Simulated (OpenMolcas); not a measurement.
# Run report: BHCl$_{2}$, single-point calculation

The run: single-point calculation of BHCl$_{2}$, multiplicity 3, SMILES [H]B(Cl)Cl. Method and program: CASSCF/STO-3G (OpenMolcas 26.06).

The geometry is that of the parent species in another charge or spin state. The geometry comes from this level: GFN2-xTB.

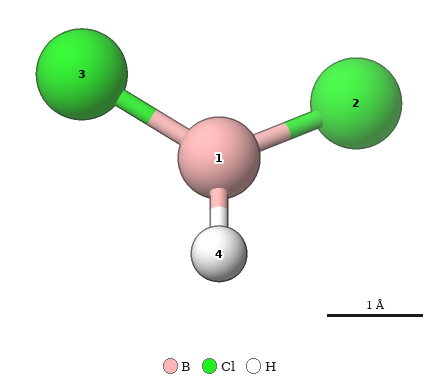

Fig. 1: The input geometry (ball-and-stick view, seen at a tilt; atoms are numbered from 1 in the order of the input). Bond lengths as drawn: B–Cl 1.70 Å and B–H 1.17 Å.

## Input file
```
* BCl2H CASSCF
>>> EXPORT MOLCAS_PRINT=2

&GATEWAY
  BASLIB=$CurrDir
  COORD=mol.xyz
  BASIS=STO-3G
  GROUP=NoSym

&SEWARD

&RASSCF
  FILEORB=$CurrDir/step1.UnaOrb
  SPIN=3
  NACTEL=2 0 0
  INACTIVE=19
  RAS2=2
  ORBLISTING=Nothing
  ORBAPPEAR=Compact
```

## File mol.xyz
```
4

B     -0.067270    -0.112350     0.001160
Cl     1.633390    -0.145760     0.012580
Cl    -0.893540     1.375320    -0.017490
H     -0.672580    -1.117210     0.003750
```

Launch command:
```bash
export MOLCAS_MEM=1860
pymolcas step2.inp > step2.log
```

## Output
```
--- Start Module: gateway ---

                                              &GATEWAY

                       available to each process: 1.9 GB of memory, 1 thread

 Basis Set     1 Label: B.STO-3G
 Basis set is read from library:.
 basistype.tbl is not found

 Basis Set     2 Label: CL.STO-3G
 Basis set is read from library:.
 basistype.tbl is not found

 Basis Set     3 Label: H.STO-3G
 Basis set is read from library:.
 basistype.tbl is not found

++    Symmetry information:
      ---------------------

                    Character Table for C1

                             E
                    a        1  x, y, xy, Rz, z, xz, Ry, yz, Rx, I
--

++    Basis set information:
      ----------------------

      Basis set label: B.STO-3G.........

      Electronic valence basis set:
      ------------------
      Associated Effective Charge   5.000000 au
      Associated Actual Charge      5.000000 au
      Nuclear Model: Point charge

      Shell  nPrim  nBasis  Cartesian Spherical Contaminant
         s       6       2        X
         p       3       1        X

      Basis set label: CL.STO-3G.........

      Electronic valence basis set:
      ------------------
      Associated Effective Charge  17.000000 au
      Associated Actual Charge     17.000000 au
      Nuclear Model: Point charge

      Shell  nPrim  nBasis  Cartesian Spherical Contaminant
         s       9       3        X
         p       6       2        X

      Basis set label: H.STO-3G.........

      Electronic valence basis set:
      ------------------
      Associated Effective Charge   1.000000 au
      Associated Actual Charge      1.000000 au
      Nuclear Model: Point charge

      Shell  nPrim  nBasis  Cartesian Spherical Contaminant
         s       3       1        X
--

++    Molecular structure info:
      -------------------------

                    ************************************************
                    **** Cartesian Coordinates / bohr, angstrom ****
                    ************************************************

     Center  Label                x              y              z                     x              y              z
        1      B1              -0.127122      -0.212311       0.002192             -0.067270      -0.112350       0.001160
        2      CL2              3.086660      -0.275446       0.023773              1.633390      -0.145760       0.012580
        3      CL3             -1.688546       2.598978      -0.033051             -0.893540       1.375320      -0.017490
        4      H4              -1.270992      -2.111221       0.007086             -0.672580      -1.117210       0.003750

                    ***************************************
                    *    InterNuclear Distances / bohr    *
                    ***************************************

               1 B1            2 CL2           3 CL3           4 H4
    1 B1       0.000000
    2 CL2      3.214474        0.000000
    3 CL3      3.215996        5.573880        0.000000
    4 H4       2.216827        4.728581        4.728841        0.000000

                    *******************************************
                    *    InterNuclear Distances / angstrom    *
                    *******************************************

               1 B1            2 CL2           3 CL3           4 H4
    1 B1       0.000000
    2 CL2      1.701026        0.000000
    3 CL3      1.701832        2.949570        0.000000
    4 H4       1.173094        2.502257        2.502395        0.000000
--

            Nuclear Potential Energy            114.16785317 au

--- Stop Module: gateway /rc=_RC_ALL_IS_WELL_ ---

--- Start Module: seward ---

                                              &SEWARD

                       available to each process: 1.9 GB of memory, 1 thread

               SEWARD will generate:
                  Multipole Moment integrals up to order  2
                  Kinetic Energy integrals
                  Nuclear Attraction integrals (point charge)
                  One-Electron Hamiltonian integrals
                  Velocity integrals
                  Orbital angular momentum around (  0.5638   0.9369  -0.0036 )
                  Velocity quadrupole around (  0.5638   0.9369  -0.0036 )
                  Two-Electron Repulsion integrals

                   Integrals are discarded if absolute value <: 1.00E-14
                   Integral cutoff threshold is set to       <: 1.00E-16

            Nuclear Potential Energy            114.16785317 au

      Basis set specifications :
      Symmetry species         a
      Basis functions           24

--- Stop Module: seward /rc=_RC_ALL_IS_WELL_ ---

--- Start Module: rasscf ---

                                              &RASSCF

                       available to each process: 1.9 GB of memory, 1 thread

      Header of the ONEINT file:
      --------------------------

      OrdInt status: non-squared

      Cartesian coordinates in angstrom:
      -----------------------------------------------------
      No.  Label        X            Y            Z
      -----------------------------------------------------
       1   B1        -0.06727000  -0.11235000   0.00116000
       2   CL2        1.63339000  -0.14576000   0.01258000
       3   CL3       -0.89354000   1.37532000  -0.01749000
       4   H4        -0.67258000  -1.11721000   0.00375000
      -----------------------------------------------------
      Nuclear repulsion energy =  114.16785317

++    Wave function specifications:
      -----------------------------

      Number of closed shell electrons          38
      Number of electrons in active shells       2
      Max number of holes in RAS1 space          0
      Max nr of electrons in RAS3 space          0
      Number of inactive orbitals               19
      Number of active orbitals                  2
      Number of secondary orbitals               3
      Spin quantum number                      1.0
      State symmetry                             1
--

++    Orbital specifications:
      -----------------------

      Symmetry species                           1
                                                 a
      Frozen orbitals                            0
      Inactive orbitals                         19
      Active orbitals                            2
      RAS1 orbitals                              0
      RAS2 orbitals                              2
      RAS3 orbitals                              0
      Secondary orbitals                         3
      Deleted orbitals                           0
      Number of basis functions                 24
--

++    CI expansion specifications:
      ----------------------------

      Number of CSFs                             1
      Number of determinants                     1
      Number of root(s) required                 1
      Root chosen for geometry opt.              1
      CI root used                               1

      highest root included in the CI            1
      max. size of the explicit Hamiltonian      1
--

++    Optimization specifications:
      ----------------------------

      RASSCF algorithm: Conventional
      Maximum number of macro iterations       200
      Maximum number of SX iterations          100
      Threshold for RASSCF energy            1.000E-08
      Threshold for max MO rotation          1.000E-01
      Threshold for max BLB element          1.000E-04
      Level shift parameter                  5.000E-01
      Make Quasi-Newton update
--

      The MO-coefficients are taken from the file:
      step1.UnaOrb
      Title:UHF natural orbitals

      Total molecular charge    0.00

      ************************************************************************************************************************
      *                                            Wave function control section                                             *
      ************************************************************************************************************************

                                         RASSCF iterations: Energy and convergence statistics
                                         ----------------------------------------------------

          iter iter root      energy       change     param      element    value   shift minimum  type update hh:mm:ss
 Nr of preliminary CI iterations:   1
        1   1    8    1  -933.92594808    0.00E+00  -1.41E-03   14  22 1  9.42E-04*  0.42   0.00    SX    NO    0:00:00
        2   1    7    1  -933.92595538   -7.30E-06* -1.11E-03   14  20 1  6.25E-04*  0.42   0.00    SX    NO    0:00:00
        3   1    7    1  -933.92595806   -2.68E-06* -9.02E-04   14  20 1  5.13E-04*  0.42   0.00    SX    NO    0:00:00
        4   1    7    1  -933.92595935   -1.29E-06* -7.41E-04   14  20 1  4.26E-04*  0.42   0.00    SX    NO    0:00:00
        5   1    7    1  -933.92596009   -7.46E-07* -1.11E-03   14  20 1  3.56E-04*  0.42   2.50    LS   YES    0:00:00
        6   1    7    1  -933.92596088   -7.85E-07* -1.64E-03   14  20 1  2.52E-04*  0.42   2.48    LS   YES    0:00:00
        7   1    6    1  -933.92596131   -4.35E-07* -3.84E-04   14  22 1 -1.79E-04*  0.42   1.00    QN   YES    0:00:00
        8   1    6    1  -933.92596153   -2.18E-07* -5.75E-04   14  22 1 -1.34E-04*  0.42   2.50    LS   YES    0:00:00
        9   1    6    1  -933.92596171   -1.79E-07* -3.60E-04   18  20 1 -7.99E-05   0.42   1.51    QN   YES    0:00:00
       10   1    6    1  -933.92596178   -6.98E-08* -3.88E-04   18  20 1 -7.45E-05   0.42   1.74    QN   YES    0:00:00
       11   1    6    1  -933.92596184   -6.15E-08* -5.78E-04   18  20 1 -6.39E-05   0.42   1.95    QN   YES    0:00:00
       12   1    7    1  -933.92596190   -6.18E-08* -5.24E-04   18  22 1  5.03E-05   0.42   1.67    QN   YES    0:00:00
       13   1    6    1  -933.92596194   -4.22E-08* -4.57E-04   19  20 1 -5.01E-05   0.42   1.73    QN   YES    0:00:00
       14   1    6    1  -933.92596198   -3.15E-08* -3.49E-04   19  20 1 -4.33E-05   0.42   1.70    QN   YES    0:00:00
       15   1    6    1  -933.92596200   -2.23E-08*  2.13E-04   14  22 1 -3.07E-05   0.42   1.66    QN   YES    0:00:00
       16   1    6    1  -933.92596201   -1.31E-08* -8.43E-05   14  22 1 -3.14E-05   0.42   1.50    QN   YES    0:00:00
       17   1    5    1  -933.92596202   -4.75E-09  -2.98E-05   14  22 1 -1.57E-05   0.42   1.38    QN   YES    0:00:00
      Convergence after 17 iterations
       18   1    5    1  -933.92596202   -1.13E-09  -2.98E-05   19  20 1  5.91E-06   0.42   1.38    QN   YES    0:00:00

      ************************************************************************************************************************
                                                      Wave function printout:
                       occupation of active orbitals, and spin coupling of open shells (u,d: Spin up or down)
      ************************************************************************************************************************

      Note: transformation to natural orbitals
      has been made, which may change the order of the CSFs.

      printout of CI-coefficients larger than  0.05 for root  1
      energy=    -933.925962
      conf/sym  11     Coeff  Weight
             1  uu   1.00000 1.00000

      Natural orbitals and occupation numbers for root  1
      sym 1:   1.000000   1.000000

      ************************************************************************************************************************
      *                                                    Final results                                                     *
      ************************************************************************************************************************

++    Final optimization conditions:
      ------------------------------

      Average CI energy                            -933.92596202
      RASSCF energy for state  1                   -933.92596202
      Super-CI energy                                -0.00000000
      RASSCF energy change                           -0.00000000
      Max change in MO coefficients              -3.674E-05
      Max non-diagonal density matrix element    -2.980E-05
      Maximum BLB matrix element                  5.914E-06
      (orbital pair  19,  20 in symmetry   1)
      Norm of electronic gradient            1.148E-05
--

      Final state energy(ies):
      ------------------------

::    RASSCF root number  1 Total energy:   -933.92596202
      Von Neumann Entropy (Root   1) =  1.00000

      Mulliken population analysis for root number:  1
      -----------------------------------------------

++    Molecular charges:
      ------------------

      Mulliken charges per centre
      ---------------------------

                B1      CL2     CL3     H4
      Total    4.9873 16.7948 17.2438  0.9741

      N-E      0.0127  0.2052 -0.2438  0.0259

      Total electronic charge=   40.000000

      Total            charge=   -0.000000
--

      Expectation values of various properties for root number:  1
      -----------------------------------------------------------

++    Molecular properties:
      ---------------------

      Charge (e):
                      =   -0.0000
      Dipole Moment (debye):
      Origin of the operator (angstrom)=    0.2984    0.4958   -0.0019
                   X=  3.1159E+00               Y= -1.7866E+00               Z=  3.3966E-02           Total=  3.5919E+00
      Quadrupole Moment (debye*angstrom):
      Origin of the operator (angstrom)=    0.2984    0.4958   -0.0019
                  XX= -2.9496E+01              XY=  8.9400E-01              XZ= -6.7733E-03              YY= -2.8523E+01
                  YZ=  1.7574E-03              ZZ= -2.9441E+01
      In traceless form (debye*angstrom)
                  XX= -5.1337E-01              XY=  1.3410E+00              XZ= -1.0160E-02              YY=  9.4494E-01
                  YZ=  2.6360E-03              ZZ= -4.3157E-01
--

      Mulliken spin population analysis for root number:  1
      ---------------------------------------------------

++    Molecular charges:
      ------------------

      Mulliken spin population per centre
      ---------------------------

                B1      CL2     CL3     H4
      Total    0.9822  0.8015  0.1090  0.1073

      Total electronic spin=    2.000000
--

      Average orbitals are written to the RASORB file
      Natural orbitals for root   1 are written to the RASORB.1 file
      Spin density orbitals for root   1 are written to the SPDORB.1 file

--- Stop Module: rasscf /rc=_RC_ALL_IS_WELL_ ---

.##################.
.# Happy landing! #.
.##################.

    Timing: Wall=1.47 User=1.15 System=0.31
```

## Key numbers

```tsv
quantity	value
outcome	converged
total energy	−933.925962 hartree
CASSCF energy	−933.925962 hartree
basis functions	24
hardware	1 thread of Arm Neoverse V2, 24 GiB of memory available, shared host
wall time	1.6 s
peak memory	0.37 GiB
```
